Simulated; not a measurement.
## Geometry relaxation, with input and output: ClF5 (part 1 of 3)

ClF5 (6 atoms in the cell), computed with DFT PBE, scalar-relativistic, plane waves, PAW.

The structure was built on a prototype by a generator; it need not be a known phase. The run did not end well. It belongs to a series of runs on one base structure; here: CaCu5 type (P6/mmm, No. 191). Figures and captions count atoms from 1; the log counts them from 0 in places.

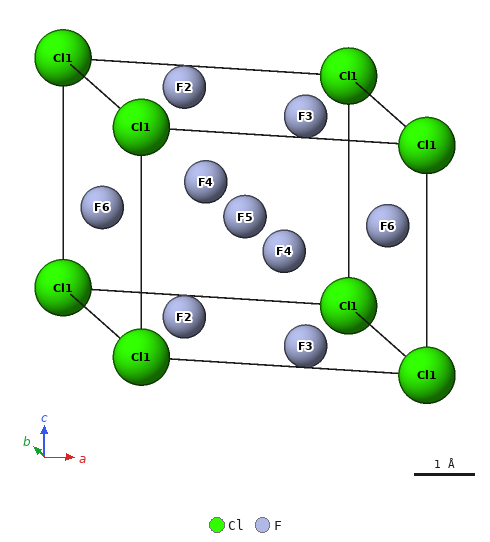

The structure as given in the input (ball-and-stick view of the cell of the calculation, seen slightly off an axis; atoms are numbered from 1 in the order of the input).

### The input
```yaml
crystal:
  lattice:
    - [4.9758620263, 0.0, 0.0]
    - [-2.4879310131, 4.3092229205, 0.0]
    - [0.0, 0.0, 3.9963616274]
  atoms:
    - { symbol: Cl, position: [0.0, 0.0, 0.0], spin: 1.48 }
    - { symbol: F, position: [0.3333333333, 0.6666666667, 0.0], spin: 0.98 }
    - { symbol: F, position: [0.6666666667, 0.3333333333, 0.0], spin: 0.98 }
    - { symbol: F, position: [0.5, 0.0, 0.5], spin: 1.01 }
    - { symbol: F, position: [0.5, 0.5, 0.5], spin: 1.01 }
    - { symbol: F, position: [0.0, 0.5, 0.5], spin: 1.01 }
basis:
  ecutwfc: 420
kpoints:
  mp_grid: { grid: [12, 12, 10] }
hamiltonian:
  xc: pbe
scf:
  occupations: { method: gaussian, width: 0.1 }
output:
  forces: true
  stress: true
  eigenvalues: true
  populations: true
magnetization:
  spin_polarized: true
relax:
  adjacent_minimum: "off"
  f_tol: 0.01
  max_steps: 80
  cell: { stress_tol: 0.05 }
```

Launch command:
```bash
dft run input.yaml --threads 1 --pin off --max-ram 2560MiB --backend cpu --events-out ev --progress --plain --runs-dir out
```

### Output
```
Engine: dft, x86_64-unknown-linux-gnu
Pseudopotentials: kind: paw
Pseudopotential: Cl, paw, valence charge 7, recommended cutoff 420 eV (normal), Cl.paw
Pseudopotential: F, paw, valence charge 7, recommended cutoff 420 eV (normal), F.paw
Functional definition: PBE
  parameter kappa = 0.804
  parameter beta = 0.06672455060314922
  exchange = pbe_x(kappa = kappa, mu = beta*pi^2/3)
  correlation = pbe_c(beta = beta)
Crystal: 6 atoms, lattice volume = 85.690 Å³
Basis set: ecut = 420 eV, 1675 PW (Γ), exchange–correlation on 72×72×54 points (8 copies of the dense FFT grid, shifted against one another)
Bands: 31, of which v1, the nominal top of the filled ones, is band 21 counted from 1 (20 counted from 0)
Symmetry: 24 space group operations
Space group: P6/mmm (ITA 191), of the structure as read, at distance tolerance 4.4e-5 Å
Magnetic group: BNS 191.233 (UNI 1463), of the structure as read, at distance tolerance 4.4e-5 Å
k-points: 114 of 1440
Non-local potential: Cl, projectors of the file, l = 0: 2, l = 1: 2, l = 2: 2
Non-local potential: F, projectors of the file, l = 0: 2, l = 1: 2, l = 2: 1
PAW form: soft (Blöchl's): semilocal exchange-correlation on the pseudo side does not see the compensation charge
PAW one-centre angular grid: Cl, 110 points (default); XC on 64 Gauss nodes
PAW one-centre angular grid: F, 110 points (default); XC on 64 Gauss nodes
Starting moments: Σ|m| = 6.47 μB on 6 of 6 sites
Initial wavefunctions: pseudopotential atomic-orbital guess
Functional: x = pbe(κ = 0.804, μ = 0.2195149727645171), c = pbe(β = 0.06672455060314922)
SCF iter   1: F=—  HF=-5103.324933 eV  |F-HF|=—  |Δ(HF+E_count)|=         —  Δρ=5.05e-2 (↑5.21e-3 ↓5.05e-2)  dr2=1.62e0  dr2_m=5.02e-1  M=6.000 μB ∫|m|=6.029 μB  β_m=0.30  ethr=3.10e-3  ⟨swp⟩=8.0  Hψ=29998  notcnv=0
preconditioner: auto → Kerker (q_TF=auto, 2.423 Å⁻¹)  [metal: Δε(μ)=0.001 eV  Ē_g=16.668 eV  σ=0.100 eV  W_gap=0.00  n_scr=20 (ndim 8)  ℏωp=26.0 eV  f_vac=0.030  D(μ)=7.32/eV (n_scr^D=82)]
spin=Collinear: Kerker preconditioning applied to the charge; magnetization (m = ρ↑ − ρ↓) channel mixes plain (no charge-response kernel on spin).
SCF iter   2: F=—  HF=-5103.335024 eV  |F-HF|=—  |Δ(HF+E_count)|=   1.01e-2  Δρ=3.91e-2 (↑5.44e-3 ↓3.91e-2)  dr2=7.43e-1  dr2_m=3.38e-1  M=6.000 μB ∫|m|=6.037 μB  β_m=0.30  ethr=3.10e-3  ⟨swp⟩=2.0  Hψ=10562  notcnv=0  defer=291
SCF iter   3: F=—  HF=-5103.378653 eV  |F-HF|=—  |Δ(HF+E_count)|=   4.36e-2  Δρ=2.88e-2 (↑3.55e-3 ↓2.88e-2)  dr2=2.08e-1  dr2_m=1.72e-1  M=6.000 μB ∫|m|=6.040 μB  β_m=0.30  ethr=1.77e-3  ⟨swp⟩=2.0  Hψ=7742  notcnv=0  defer=324
SCF iter   4: F=—  HF=-5103.402706 eV  |F-HF|=—  |Δ(HF+E_count)|=   2.41e-2  Δρ=2.24e-2 (↑3.26e-3 ↓2.24e-2)  dr2=1.31e-1  dr2_m=1.10e-1  M=6.000 μB ∫|m|=6.044 μB  β_m=0.30  ethr=4.95e-4  ⟨swp⟩=1.0  Hψ=7780  notcnv=0  defer=325
SCF iter   5: F=—  HF=-5103.412221 eV  |F-HF|=—  |Δ(HF+E_count)|=   9.51e-3  Δρ=1.41e-2 (↑1.41e-2 ↓9.18e-3)  dr2=1.03e-1  dr2_m=4.33e-2  M=6.000 μB ∫|m|=6.045 μB  β_m=0.30  ethr=3.13e-4  ⟨swp⟩=2.3  Hψ=13148  notcnv=0  defer=325
SCF iter   6: F=—  HF=-5103.411364 eV  |F-HF|=—  |Δ(HF+E_count)|=   8.57e-4  Δρ=1.04e-2 (↑5.33e-3 ↓1.04e-2)  dr2=1.80e-2  dr2_m=4.62e-2  M=6.000 μB ∫|m|=6.050 μB  β_m=0.30  ethr=2.45e-4  ⟨swp⟩=1.1  Hψ=8419  notcnv=0  defer=310
SCF iter   7: F=—  HF=-5103.422815 eV  |F-HF|=—  |Δ(HF+E_count)|=   1.15e-2  Δρ=8.49e-3 (↑4.97e-3 ↓8.49e-3)  dr2=6.02e-2  dr2_m=2.87e-2  M=6.000 μB ∫|m|=6.053 μB  β_m=0.30  ethr=4.29e-5  ⟨swp⟩=1.9  Hψ=9871  notcnv=0  defer=304
SCF iter   8: F=—  HF=-5103.426219 eV  |F-HF|=—  |Δ(HF+E_count)|=   3.40e-3  Δρ=4.76e-3 (↑4.76e-3 ↓4.15e-3)  dr2=6.64e-4  dr2_m=1.54e-2  M=6.000 μB ∫|m|=6.054 μB  β_m=1.00  ethr=4.29e-5  ⟨swp⟩=1.6  Hψ=8759  notcnv=0  defer=299
SCF iter   9: F=—  HF=-5103.435207 eV  |F-HF|=—  |Δ(HF+E_count)|=   8.99e-3  Δρ=4.44e-3 (↑4.87e-4 ↓4.44e-3)  dr2=7.93e-3  dr2_m=4.51e-3  M=6.000 μB ∫|m|=6.058 μB  β_m=0.30  ethr=1.58e-6  ⟨swp⟩=2.0  Hψ=11739  notcnv=0  defer=299
SCF iter  10: F=—  HF=-5103.438699 eV  |F-HF|=—  |Δ(HF+E_count)|=   3.49e-3  Δρ=4.35e-3 (↑4.07e-4 ↓4.35e-3)  dr2=6.98e-3  dr2_m=3.42e-3  M=6.000 μB ∫|m|=6.059 μB  β_m=0.30  ethr=1.58e-6  ⟨swp⟩=2.1  Hψ=10620  notcnv=0  defer=299
SCF iter  11: F=—  HF=-5103.439901 eV  |F-HF|=—  |Δ(HF+E_count)|=   1.20e-3  Δρ=2.96e-3 (↑3.83e-4 ↓2.96e-3)  dr2=2.30e-3  dr2_m=1.93e-3  M=6.000 μB ∫|m|=6.059 μB  β_m=0.30  ethr=1.58e-6  ⟨swp⟩=1.9  Hψ=11252  notcnv=0  defer=299
Mixer restart at iter 11: flushing history
spin-set hold released at iteration 11 (site moments contracting): the magnetisation degrees of freedom join the quasi-Newton model from the next iteration; the mixer history was flushed
SCF iter  12: F=—  HF=-5103.440884 eV  |F-HF|=—  |Δ(HF+E_count)|=   9.83e-4  Δρ=2.47e-3 (↑3.05e-4 ↓2.47e-3)  dr2=1.60e-3  dr2_m=1.36e-3  M=6.000 μB ∫|m|=6.059 μB  β_m=0.59  ethr=1.58e-6  ⟨swp⟩=1.6  Hψ=9107  notcnv=0  defer=299
SCF iter  13: F=—  HF=-5103.442974 eV  |F-HF|=—  |Δ(HF+E_count)|=   2.09e-3  Δρ=3.27e-3 (↑3.86e-4 ↓3.27e-3)  dr2=1.25e-2  dr2_m=1.82e-3  M=6.000 μB ∫|m|=6.060 μB  β_m=0.20  ethr=1.58e-6  ⟨swp⟩=2.0  Hψ=11531  notcnv=0  defer=299  recentre
SCF iter  14: F=—  HF=-5103.441988 eV  |F-HF|=—  |Δ(HF+E_count)|=   9.86e-4  Δρ=1.36e-3 (↑1.71e-4 ↓1.36e-3)  dr2=7.41e-4  dr2_m=4.13e-4  M=6.000 μB ∫|m|=6.060 μB  β_m=0.37  ethr=1.58e-6  ⟨swp⟩=2.0  Hψ=11384  notcnv=0  defer=301
SCF iter  15: F=—  HF=-5103.442129 eV  |F-HF|=—  |Δ(HF+E_count)|=   1.41e-4  Δρ=2.84e-4 (↑1.57e-4 ↓2.84e-4)  dr2=1.66e-4  dr2_m=1.17e-5  M=6.000 μB ∫|m|=6.060 μB  β_m=0.54  ethr=1.58e-6  ⟨swp⟩=2.0  Hψ=10894  notcnv=0  defer=307
SCF iter  16: F=—  HF=-5103.442196 eV  |F-HF|=—  |Δ(HF+E_count)|=   6.69e-5  Δρ=1.29e-4 (↑7.79e-5 ↓1.29e-4)  dr2=5.16e-5  dr2_m=2.38e-6  M=6.000 μB ∫|m|=6.060 μB  β_m=0.77  ethr=3.94e-7  ⟨swp⟩=1.0  Hψ=6849  notcnv=0  defer=307
SCF iter  17: F=—  HF=-5103.442138 eV  |F-HF|=—  |Δ(HF+E_count)|=   5.74e-5  Δρ=4.92e-5 (↑3.35e-5 ↓4.92e-5)  dr2=7.80e-6  dr2_m=4.07e-7  M=6.000 μB ∫|m|=6.060 μB  β_m=0.88  ethr=1.23e-7  ⟨swp⟩=2.5  Hψ=10477  notcnv=0  defer=307
SCF iter  18: F=—  HF=-5103.442144 eV  |F-HF|=—  |Δ(HF+E_count)|=   6.21e-6  Δρ=2.99e-5 (↑9.19e-6 ↓2.99e-5)  dr2=6.27e-7  dr2_m=1.76e-7  M=6.000 μB ∫|m|=6.060 μB  β_m=0.94  ethr=1.86e-8  ⟨swp⟩=2.0  Hψ=10365  notcnv=0  defer=307
SCF iter  19: F=—  HF=-5103.442145 eV  |F-HF|=—  |Δ(HF+E_count)|=   9.39e-7  Δρ=2.57e-5 (↑3.48e-6 ↓2.57e-5)  dr2=7.11e-7  dr2_m=1.11e-7  M=6.000 μB ∫|m|=6.060 μB  β_m=0.94  ethr=1.49e-9  ⟨swp⟩=2.0  Hψ=10369  notcnv=0  defer=307
iter 20 did not close the SCF: its close was put off until two iterations running show no level that it waits for move by more than its bar (scf_convergence_deferred on its scf_iter line)
SCF iter  20: F=-5103.442145 eV  HF=-5103.442145 eV  |F-HF|=1.83e-8  |Δ(HF+E_count)|=   2.92e-8  Δρ=4.53e-6 (↑7.37e-7 ↓4.53e-6)  dr2=2.37e-8  dr2_m=3.67e-9  M=6.000 μB ∫|m|=6.060 μB  β_m=0.97  ethr=2.38e-10  ⟨swp⟩=7.7  Hψ=27136  notcnv=0
iter 21 did not close the SCF: its close was put off until two iterations running show no level that it waits for move by more than its bar (scf_convergence_deferred on its scf_iter line)
SCF iter  21: F=-5103.442145 eV  HF=-5103.442145 eV  |F-HF|=2.71e-10  |Δ(HF+E_count)|=  8.88e-10  Δρ=5.69e-7 (↑2.79e-7 ↓5.69e-7)  dr2=6.21e-10  dr2_m=3.45e-11  M=6.000 μB ∫|m|=6.060 μB  β_m=0.99  ethr=5.64e-11  ⟨swp⟩=1.5  Hψ=15423  notcnv=0
SCF iter  22: F=-5103.442145 eV  HF=-5103.442145 eV  |F-HF|=2.35e-10  |Δ(HF+E_count)|=  1.11e-10  Δρ=4.55e-7 (↑1.05e-7 ↓4.55e-7)  dr2=2.89e-10  dr2_m=3.00e-11  M=6.000 μB ∫|m|=6.060 μB  ethr=1.48e-12  ⟨swp⟩=1.0  Hψ=18063  notcnv=0
SCF 1 converged in 22 iterations: F = -5103.442145 eV  dr2 = 2.89e-10
  greatest PAW one-centre occupation: 0.944 electrons in one spin orbital (limit 2), on the F atom at site 5 (counted from 0), in its partial waves of l = 0
relax step   1: F+E_penalty+E_count = -5103.44214524 eV  Δ(F+E_penalty+E_count) = +0.000e0 eV  max|allowed force component| = 1.446e-18 eV/Å  Δτ_max = 0.0000 Å  P = -2.579 GPa  Ω = 85.690 Å³  (22 SCF iters, dr2 threshold 1.00e-7 eV, accepted)
Crystal: 6 atoms, lattice volume = 79.978 Å³
Basis set: ecut = 420 eV, 1573 PW (Γ), exchange–correlation on 72×72×54 points (8 copies of the dense FFT grid, shifted against one another)
Initial density: handed on by an earlier stage of this run
Starting moments: Σ|m| = 6.47 μB on 6 of 6 sites; this step starts from the density that it was given
Initial wavefunctions: those handed on with the density
iter 1 solved again at ethr=2.45e-5 eV; its pass at ethr=3.10e-3 eV (dr2=1.03e-2 eV) is discarded
SCF iter   1: F=—  HF=-5103.534340 eV  |F-HF|=—  |Δ(HF+E_count)|=         —  Δρ=4.50e-3 (↑1.66e-3 ↓4.50e-3)  dr2=1.03e-2  dr2_m=4.93e-3  M=6.000 μB ∫|m|=6.050 μB  β_m=0.30  ethr=2.45e-5  ⟨swp⟩=1.0  Hψ=37796  notcnv=0
preconditioner: auto → Kerker (q_TF=auto, 2.451 Å⁻¹)  [metal: Δε(μ)=0.001 eV  Ē_g=17.201 eV  σ=0.100 eV  W_gap=0.01  n_scr=20 (ndim 8)  ℏωp=26.9 eV  f_vac=0.021  D(μ)=6.31/eV (n_scr^D=70)]
spin=Collinear: Kerker preconditioning applied to the charge; magnetization (m = ρ↑ − ρ↓) channel mixes plain (no charge-response kernel on spin).
SCF iter   2: F=—  HF=-5103.535572 eV  |F-HF|=—  |Δ(HF+E_count)|=   1.23e-3  Δρ=3.43e-3 (↑1.32e-3 ↓3.43e-3)  dr2=3.60e-3  dr2_m=2.50e-3  M=6.000 μB ∫|m|=6.051 μB  β_m=0.34  ethr=2.45e-5  ⟨swp⟩=1.0  Hψ=7068  notcnv=0
SCF iter   3: F=—  HF=-5103.536440 eV  |F-HF|=—  |Δ(HF+E_count)|=   8.68e-4  Δρ=2.61e-3 (↑8.10e-4 ↓2.61e-3)  dr2=2.58e-3  dr2_m=1.54e-3  M=6.000 μB ∫|m|=6.052 μB  β_m=0.23  ethr=8.56e-6  ⟨swp⟩=1.6  Hψ=9151  notcnv=0
SCF iter   4: F=—  HF=-5103.537132 eV  |F-HF|=—  |Δ(HF+E_count)|=   6.92e-4  Δρ=1.57e-3 (↑3.72e-4 ↓1.57e-3)  dr2=7.87e-4  dr2_m=5.08e-4  M=6.000 μB ∫|m|=6.054 μB  β_m=0.34  ethr=6.14e-6  ⟨swp⟩=1.4  Hψ=8162  notcnv=0
SCF iter   5: F=—  HF=-5103.537327 eV  |F-HF|=—  |Δ(HF+E_count)|=   1.95e-4  Δρ=4.70e-4 (↑2.33e-4 ↓4.70e-4)  dr2=2.00e-4  dr2_m=5.40e-5  M=6.000 μB ∫|m|=6.056 μB  β_m=0.55  ethr=1.87e-6  ⟨swp⟩=2.2  Hψ=11166  notcnv=0
SCF iter   6: F=—  HF=-5103.537331 eV  |F-HF|=—  |Δ(HF+E_count)|=   3.69e-6  Δρ=2.42e-4 (↑7.07e-5 ↓2.42e-4)  dr2=5.23e-5  dr2_m=1.38e-5  M=6.000 μB ∫|m|=6.055 μB  β_m=0.78  ethr=4.76e-7  ⟨swp⟩=2.3  Hψ=11558  notcnv=0
SCF iter   7: F=—  HF=-5103.537333 eV  |F-HF|=—  |Δ(HF+E_count)|=   2.41e-6  Δρ=1.20e-4 (↑3.14e-5 ↓1.20e-4)  dr2=1.68e-5  dr2_m=2.48e-6  M=6.000 μB ∫|m|=6.055 μB  β_m=0.89  ethr=1.25e-7  ⟨swp⟩=1.0  Hψ=7068  notcnv=0
SCF iter   8: F=—  HF=-5103.537335 eV  |F-HF|=—  |Δ(HF+E_count)|=   1.60e-6  Δρ=5.99e-5 (↑1.19e-5 ↓5.99e-5)  dr2=5.92e-6  dr2_m=5.58e-7  M=6.000 μB ∫|m|=6.055 μB  β_m=0.94  ethr=4.00e-8  ⟨swp⟩=1.3  Hψ=7681  notcnv=0
SCF iter   9: F=-5103.537335 eV  HF=-5103.537335 eV  |F-HF|=2.55e-7  |Δ(HF+E_count)|=   1.77e-7  Δρ=1.70e-5 (↑4.56e-6 ↓1.70e-5)  dr2=3.99e-7  dr2_m=3.80e-8  M=6.000 μB ∫|m|=6.055 μB  ethr=1.43e-9  ⟨swp⟩=3.0  Hψ=21897  notcnv=0
SCF 2 converged in 9 iterations: F = -5103.537335 eV  dr2 = 3.99e-7
  greatest PAW one-centre occupation: 0.944 electrons in one spin orbital (limit 2), on the F atom at site 4 (counted from 0), in its partial waves of l = 0
relax step   2: F+E_penalty+E_count = -5103.53733500 eV  Δ(F+E_penalty+E_count) = -9.519e-2 eV  max|allowed force component| = 4.000e-18 eV/Å  Δτ_max = 0.0000 Å  P = -0.221 GPa  Ω = 79.978 Å³  energy of the carried Pulay correction = +2.997e-2 eV  (9 SCF iters, dr2 threshold 6.00e-7 eV, accepted)
[... from here on the SCF iterations and repeated set-up lines of each step are left out, up to the last step ...]
SCF 3 converged in 9 iterations: F = -5103.576245 eV  dr2 = 5.67e-7
relax step   3: F+E_penalty+E_count = -5103.57624534 eV  Δ(F+E_penalty+E_count) = -3.891e-2 eV  max|allowed force component| = 5.782e-18 eV/Å  Δτ_max = 0.0000 Å  P = +0.768 GPa  Ω = 77.781 Å³  energy of the carried Pulay correction = +4.271e-2 eV  (9 SCF iters, dr2 threshold 6.00e-7 eV, accepted)
SCF 4 converged in 12 iterations: F = -5103.628735 eV  dr2 = 8.96e-11
relax step   4: F+E_penalty+E_count = -5103.62873469 eV  Δ(F+E_penalty+E_count) = -5.249e-2 eV  max|allowed force component| = 1.850e-17 eV/Å  Δτ_max = 0.0000 Å  P = +1.251 GPa  Ω = 76.573 Å³  energy of the carried Pulay correction = +5.114e-2 eV  (12 SCF iters, dr2 threshold 6.00e-7 eV, accepted)
SCF 5 converged in 9 iterations: F = -5103.632901 eV  dr2 = 4.43e-8
```

The PBE cell relaxation behind this (6 atoms in its input) was stopped at its time limit after 22 min of wall time on one thread of Intel Xeon at 2.7 GHz, with a peak memory of 1.3 GiB. The host was shared, so the time is rough. The program was a development build.
